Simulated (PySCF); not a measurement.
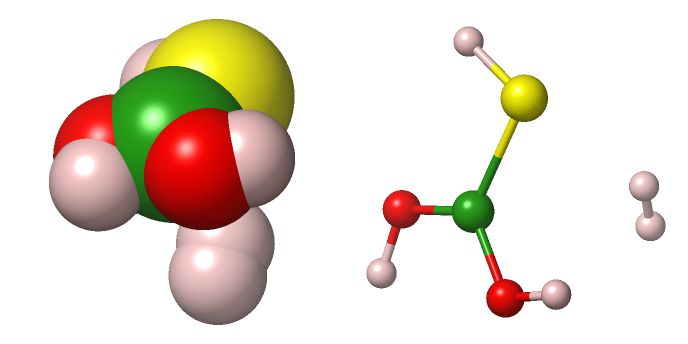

The picture comes from a calculation with PySCF.

Two views of one molecule. Colours: boron green, hydrogen pink, oxygen red, sulfur yellow.

Give the formula.

Answer. BH5O2S, 9 atoms: 1 boron, 5 hydrogen, 2 oxygen and 1 sulfur. Judged by distances it falls into 2 fragments: BH3O2S, H2.

What is the point group of this geometry?

Answer. C1.

How many bonds of each kind are drawn?

Answer. 2 O–H, 2 B–O, 1 S–H, 1 H–H, 1 B–S. Sticks follow a distance rule.

Run time: the PBE0-D4/def2-TZVP run behind this (9 atoms in its input) took 4.4 min on 4 threads of Arm Neoverse V2. The host was shared with other jobs.
